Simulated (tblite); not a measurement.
**Molecular dynamics of C4H3NOS (part 1 of 2)**

System: C4H3NOS, SMILES O=Cc1nccs1.
Method: GFN2-xTB Langevin dynamics, gas phase (tblite 0.8.0).

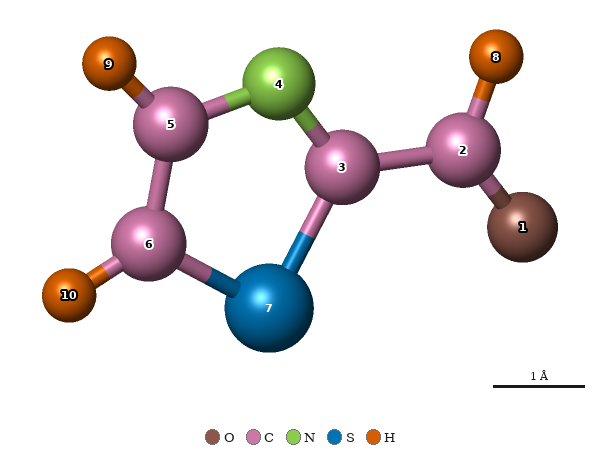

The starting structure (ball-and-stick view, seen at a tilt; atoms are numbered from 1 in the order of the input).

Results in brief:

```tsv
quantity	value
outcome	finished
mean temperature over the second half	234 K
trajectory	25 frames kept, 12600 fs
hardware	1 CPU thread, shared host
wall time	73 s
peak memory	0.42 GiB
```

The input:
```
{"job": {"dt": 1.5, "steps": 8000, "equilibration": 400, "friction": 0.005, "h_mass": 4.0, "temperature": 220, "xc": "GFN2-xTB", "basis": "xTB", "kind": "md"}, "charge": 0, "multiplicity": 1}
O      2.265568     0.438450     1.891221
C      1.949367    -0.009330     0.818759
C      0.606219     0.010679     0.272234
N      0.272616    -0.477041    -0.882192
C     -1.031061    -0.324775    -1.136817
C     -1.744559     0.303375    -0.149767
S     -0.733056     0.722527     1.158096
H      2.674691    -0.488714     0.136746
H     -1.433140    -0.689194    -2.064680
H     -2.791113     0.532641    -0.133713
```

The first line tells a small driver script what to run in tblite; the rest is the geometry in Å.

Launch command:
```bash
OMP_NUM_THREADS=1 python <driver script> task.json out
```

The program's output:
```
t/fs     T/K   E - E0/eV
     0.0    165.4    -0.0000
   525.0    289.9     0.2696
  1050.0    208.5     0.1230
  1575.0    128.0     0.2483
  2100.0    215.3     0.2332
  2625.0    233.9     0.2489
  3150.0    175.0     0.1392
  3675.0    205.3     0.2771
  4200.0    213.8     0.2173
  4725.0    199.3     0.2602
  5250.0    309.9     0.2512
  5775.0    138.7     0.1813
  6300.0    151.2     0.2611
  6825.0    282.3     0.2125
  7350.0    201.4     0.1418
  7875.0    295.2     0.1424
  8400.0    272.7     0.2502
  8925.0    238.1     0.1981
  9450.0    255.5     0.4149
  9975.0    224.2     0.3442
 10500.0    210.3     0.1023
 11025.0    222.3     0.2177
 11550.0    278.8     0.2347
 12075.0    167.0     0.2245
 12600.0    248.4     0.0892
```

Trajectory as extended XYZ (Å, eV, eV/Å), 25 frames, from step=0 to step=8400:
```
10
Properties=species:S:1:pos:R:3:forces:R:3 step=0 time_fs=0.0 energy=-552.08544 temperature=165.4
O     2.2656    0.4384    1.8912    0.0000   0.0010   0.0010
C     1.9494   -0.0093    0.8188    0.0000   0.0000  -0.0010
C     0.6062    0.0107    0.2722    0.0010   0.0010  -0.0010
N     0.2726   -0.4770   -0.8822   -0.0020   0.0000   0.0000
C    -1.0311   -0.3248   -1.1368   -0.0020  -0.0010   0.0020
C    -1.7446    0.3034   -0.1498    0.0000   0.0020  -0.0010
S    -0.7331    0.7225    1.1581    0.0000  -0.0030  -0.0020
H     2.6747   -0.4887    0.1367   -0.0010  -0.0010   0.0000
H    -1.4331   -0.6892   -2.0647    0.0020   0.0010   0.0020
H    -2.7911    0.5326   -0.1337    0.0010  -0.0010   0.0000
10
Properties=species:S:1:pos:R:3:forces:R:3 step=350 time_fs=525.0 energy=-551.81579 temperature=289.9
O     1.7956   -0.4888    1.3543   -0.8890  -0.2670  -1.3650
C     1.0570   -0.7053    0.4088   -0.4040  -0.1650   0.5920
C    -0.3840   -0.2837    0.3841    1.6910   0.2100   0.8950
N    -1.1660   -0.2601   -0.6187   -1.7820   0.1070  -0.4900
C    -2.4244    0.2199   -0.3348    1.5480   0.3260   1.5090
C    -2.5294    0.6672    0.9935   -0.4710  -0.3840  -0.4340
S    -1.0772    0.4127    1.8657    0.0260  -0.2050  -0.4830
H     1.3544   -1.3266   -0.4976   -0.1570   0.6810   0.7130
H    -3.1314    0.2834   -1.1381   -0.1000  -0.0070   0.1850
H    -3.3540    1.0473    1.6298    0.5370  -0.2970  -1.1220
10
Properties=species:S:1:pos:R:3:forces:R:3 step=700 time_fs=1050.0 energy=-551.96240 temperature=208.5
O     1.2873   -0.8984   -0.0370   -0.4130   0.1170  -0.0340
C     0.2404   -0.9103   -0.6453    0.2540   0.5350   1.2630
C    -1.0462   -0.4488   -0.1639   -0.0320  -0.0470  -0.2850
N    -2.1775   -0.5745   -0.8241    0.9250  -0.2700   0.6110
C    -3.1972   -0.2183   -0.0569   -0.1260   0.5540   0.7400
C    -2.8701    0.2788    1.1885    0.4810  -0.3740  -0.4120
S    -1.1734    0.2140    1.4441   -0.6480   0.0460  -0.1210
H     0.1420   -1.3048   -1.6133    0.0420  -0.7190  -1.7350
H    -4.2123   -0.3108   -0.3691   -0.2390  -0.0130  -0.3850
H    -3.5379    0.6251    1.9330   -0.2430   0.1700   0.3600
10
Properties=species:S:1:pos:R:3:forces:R:3 step=1050 time_fs=1575.0 energy=-551.83710 temperature=128.0
O     0.6939   -1.3544   -0.3707    0.4960  -0.1790   0.1840
C    -0.2896   -1.0803   -0.9848   -1.6410   0.4350  -0.7620
C    -1.5636   -0.6479   -0.3830    2.0930   0.0200   0.9950
N    -2.5982   -0.1412   -0.9130   -1.5930  -0.0910   0.5690
C    -3.5315    0.1885    0.0476    0.7480   0.3040  -1.4970
C    -3.0593    0.0233    1.3069   -1.6990   0.7260   1.5570
S    -1.4931   -0.5526    1.4265    0.1880  -0.5330  -0.8170
H    -0.4096   -1.1042   -2.0934    0.4520  -0.1160   0.1550
H    -4.4716    0.6472   -0.2597    0.4400  -0.3830   0.1810
H    -3.6523    0.2557    2.2057    0.5150  -0.1820  -0.5640
10
Properties=species:S:1:pos:R:3:forces:R:3 step=1400 time_fs=2100.0 energy=-551.85221 temperature=215.3
O     0.0768   -1.7259   -1.9018   -0.3780   0.4600   0.0270
C    -0.4320   -0.6440   -1.7010    0.6950  -1.6970   1.0610
C    -1.1136   -0.1969   -0.5191   -0.9740  -0.0140   1.4040
N    -1.6630    0.9729   -0.4943   -0.5890   0.4790  -0.2760
C    -2.3530    1.2782    0.6173    0.9660  -0.8630   0.1960
C    -2.2525    0.3395    1.6217    0.3160  -0.5290  -1.0080
S    -1.4247   -1.0755    1.0167    0.0490   0.7930   0.0260
H    -0.3658    0.1864   -2.3426    0.1680   1.1040  -1.4680
H    -2.8740    2.2020    0.6653   -0.0990   0.4180   0.0830
H    -2.5852    0.4033    2.6362   -0.1530  -0.1490  -0.0440
10
Properties=species:S:1:pos:R:3:forces:R:3 step=1750 time_fs=2625.0 energy=-551.83653 temperature=233.9
O     0.6444   -1.2999   -1.9441   -0.4990   1.8620   1.4020
C     0.5434   -0.2400   -1.3253    0.2740  -0.9310  -0.5810
C    -0.2865    0.0506   -0.1435    0.5610  -2.3780  -1.1400
N    -0.3889    1.1273    0.5157   -0.1290   0.5630   0.4000
C    -1.1631    0.9865    1.6145    0.8310   0.0000  -1.0910
C    -1.6375   -0.2597    1.8121   -1.2920  -1.2180   0.6960
S    -1.1171   -1.3599    0.6144    0.0880   0.7150  -0.3740
H     1.1608    0.6406   -1.5937   -0.1040  -0.0770  -0.0980
H    -1.2057    1.8487    2.1917   -0.5380   0.9810   1.0320
H    -2.3938   -0.6365    2.5185    0.8070   0.4830  -0.2450
10
Properties=species:S:1:pos:R:3:forces:R:3 step=2100 time_fs=3150.0 energy=-551.94619 temperature=175.0
O     1.3092   -0.2552   -1.3365    0.1120  -0.2810  -0.6240
C     1.3054    0.4382   -0.3603    0.8850   0.6820   0.2950
C     0.3094    0.3470    0.6622   -0.0250  -0.0030   0.3130
N     0.1712    1.0650    1.7258    0.1550   0.8460   0.1250
C    -0.8836    0.7066    2.4548    0.4070  -1.0720  -0.9480
C    -1.5362   -0.4200    2.0143   -0.5960   0.1690   0.0620
S    -0.8483   -0.9123    0.5417   -0.7440  -1.2200  -0.3730
H     2.1100    1.1940   -0.1440   -0.3690  -0.2580  -0.1560
H    -1.1028    1.2707    3.2877   -0.4320   0.8360   1.5380
H    -2.4220   -0.9092    2.4257    0.6060   0.3020  -0.2330
10
Properties=species:S:1:pos:R:3:forces:R:3 step=2450 time_fs=3675.0 energy=-551.80831 temperature=205.3
O     1.9200   -0.0041   -0.4596    0.1840   0.2650  -0.0140
C     1.5208    0.9933    0.0987   -0.1400  -1.3420  -0.4420
C     0.3372    1.0456    0.8830   -0.8570  -1.8180  -0.1760
N    -0.0815    2.0243    1.5662   -0.7620   0.3470   0.6720
C    -1.2444    1.7550    2.1729   -0.4540   0.9310   1.0300
C    -1.7935    0.5244    1.9464    1.8970   0.6540  -0.6580
S    -0.8079   -0.4474    0.9710    1.0140   1.1740  -0.3530
H     1.9879    1.9516    0.0405    0.7470   0.9200  -0.1420
H    -1.6822    2.4667    2.8954    0.3410  -0.3160  -0.7650
H    -2.6797    0.1881    2.3137   -1.9710  -0.8160   0.8480
10
Properties=species:S:1:pos:R:3:forces:R:3 step=2800 time_fs=4200.0 energy=-551.86816 temperature=213.8
O     1.4581   -0.2183   -0.7376   -0.0790   0.1780  -0.0270
C     1.3076    0.2600    0.3606   -0.1900  -0.8250  -0.0360
C     0.0179    0.7645    0.8524    0.7320   0.6350   0.1900
N    -0.0836    1.5147    1.9174   -0.7830  -0.4190  -0.4290
C    -1.3273    2.0048    2.0232    0.0110   0.5410   0.7040
C    -2.2473    1.7294    1.0259    2.1910  -0.2880   0.9410
S    -1.4542    0.7025   -0.0874   -0.3210  -0.1690  -0.6750
H     2.1655    0.2354    1.0786   -0.5920   0.4390  -0.0010
H    -1.5117    2.5979    2.9133   -0.1520  -0.0110  -0.2990
H    -3.2021    2.1610    0.9992   -0.8190  -0.0800  -0.3680
10
Properties=species:S:1:pos:R:3:forces:R:3 step=3150 time_fs=4725.0 energy=-551.82520 temperature=199.3
O     0.7387   -0.6247    0.1707   -0.3770  -0.1280  -0.4710
C     0.8215    0.2885    0.9555    0.1340  -0.9980  -0.4880
C    -0.1683    1.2990    1.1653    0.9160   0.9730   0.6670
N    -0.0309    2.2356    2.0817   -1.5220   0.0730  -0.5960
C    -1.1187    3.0482    2.0173    0.9140   1.0590   0.8860
C    -2.0357    2.7671    1.0634   -1.0820   0.6770  -0.7760
S    -1.4940    1.4863    0.0923   -0.8380  -0.6560  -0.3180
H     1.7032    0.3281    1.5664    0.6310   0.5150   0.8320
H    -1.2048    3.9919    2.5788    0.2780  -0.9320   0.1360
H    -2.9722    3.3209    0.8546    0.9480  -0.5830   0.1290
10
Properties=species:S:1:pos:R:3:forces:R:3 step=3500 time_fs=5250.0 energy=-551.83427 temperature=309.9
O    -0.0915   -0.1134    0.5442    0.0200  -0.3490  -0.1780
C    -0.2053    0.6133    1.4904   -0.5770   0.4820  -0.3160
C    -1.0435    1.8333    1.5097    1.7100  -0.7120   0.4970
N    -0.7735    2.6839    2.4651   -1.7660   1.1220  -1.3890
C    -1.4110    3.8696    2.1583    0.6740  -1.2190   1.1180
C    -2.1150    3.8668    1.0050    0.4210   0.0710  -0.4080
S    -1.9495    2.4133    0.1265    0.1030  -0.3070   0.7260
H     0.3801    0.5003    2.4129   -0.0300  -0.0400   0.1210
H    -1.3751    4.6485    2.8879    0.0560   0.3120   0.0380
H    -2.5437    4.6997    0.5289   -0.6090   0.6400  -0.2100
10
Properties=species:S:1:pos:R:3:forces:R:3 step=3850 time_fs=5775.0 energy=-551.90412 temperature=138.7
O    -1.1183   -0.8432    1.7876    0.2350   0.3690   0.7800
C    -0.9958    0.1120    2.5366    0.0510  -0.8550  -1.4370
C    -1.5816    1.3935    2.2155   -0.3470   0.1840   0.3280
N    -1.6606    2.3392    3.0997    0.3600  -0.3800  -0.5070
C    -2.2453    3.4350    2.6333   -0.2260   0.5610  -0.3020
C    -2.6975    3.3597    1.3219    0.4420  -0.7880   0.6350
S    -2.3554    1.7852    0.6451    0.2490   0.7690   1.3070
H    -0.3591    0.0806    3.4424   -0.3490   0.0730  -0.0740
H    -2.2292    4.2543    3.3562   -0.4270  -0.0670  -0.7290
H    -3.2184    4.0826    0.7340    0.0120   0.1340   0.0000
10
Properties=species:S:1:pos:R:3:forces:R:3 step=4200 time_fs=6300.0 energy=-551.82431 temperature=151.2
O    -2.0836   -1.3622    2.3468    0.6520   0.9570   0.3380
C    -1.3444   -0.4523    2.6928   -0.4700  -0.8410  -1.0190
C    -1.5522    0.9432    2.3147    1.2250   0.1450   1.7610
N    -1.0365    1.9398    3.0389   -1.1460  -0.5280  -0.3890
C    -1.7008    3.0741    2.7894    0.2920   0.0710  -1.2950
C    -2.6338    2.9808    1.7551    0.7250   0.5940   0.9760
S    -2.7316    1.4058    1.1834   -0.9750  -0.2810  -0.6730
H    -0.4434   -0.6543    3.2858    0.0020   0.2020   0.2160
H    -1.3830    4.0331    3.1774   -0.0960  -0.3890   0.2890
H    -3.2076    3.7942    1.3767   -0.2090   0.0710  -0.2030
10
Properties=species:S:1:pos:R:3:forces:R:3 step=4550 time_fs=6825.0 energy=-551.87298 temperature=282.3
O    -2.0741   -0.8447    2.6919   -0.4500   0.3510  -0.0500
C    -1.5616    0.1260    3.1969    1.5940  -1.4770   0.5680
C    -2.0409    1.4630    3.1537   -1.2020  -1.4210  -0.3100
N    -1.4582    2.5532    3.4016    1.2760   1.4730   0.2160
C    -2.1718    3.6303    3.0636   -1.2170  -1.0360  -0.4340
C    -3.4438    3.3010    2.5643    1.0890   0.7370   0.4780
S    -3.6724    1.6197    2.5441   -0.4940   0.3440  -0.3920
H    -0.5737   -0.0360    3.7244   -0.4170   0.5010  -0.1510
H    -1.6805    4.5656    3.1608   -0.1870   0.5460   0.0280
H    -4.2034    3.9786    2.2273    0.0080  -0.0190   0.0450
```

Hardware: one thread of AMD EPYC 7B13. The machine was shared with other jobs.
